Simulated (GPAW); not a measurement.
# Transmission: alkanedithiol-2 between two Pd chains

The transmission of alkanedithiol-2 between two Pd chains, at zero bias (PBE in GPAW, DZP basis). The grey steps count the channels that the perfect lead has open at each energy, the most that could pass. The atoms stand where they were built, without relaxation. Both spins are treated alike.

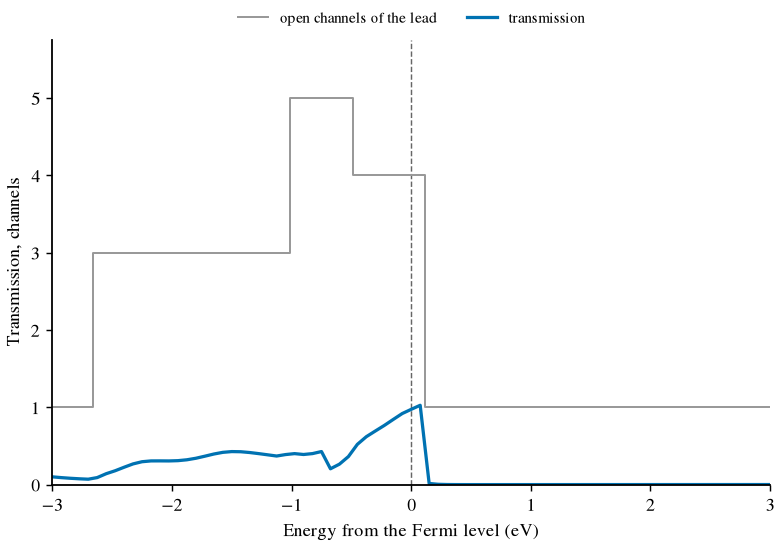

At the Fermi level the lead offers four channels for each spin, of which 0.973 gets through. That makes a conductance of 0.973 G₀ (G₀ = 2e²/h) at low temperature; averaged over the energies that count at 300 K it is 0.939 G₀. The leads are straight, evenly spaced chains, which a free chain of such atoms needn't be. Semilocal functionals put molecular levels too close to the Fermi level, which as a rule makes such conductances too large.

Values given without a source come from calculations.

Measured cost: 4.2 min on 1 thread of AMD EPYC 9R14 (Zen 4), shared host (GPAW, transmission, PBE, LCAO, H2Pd7CS, 22 atoms, k-mesh 1×1×2, basis dzp, transverse mesh 1×1).
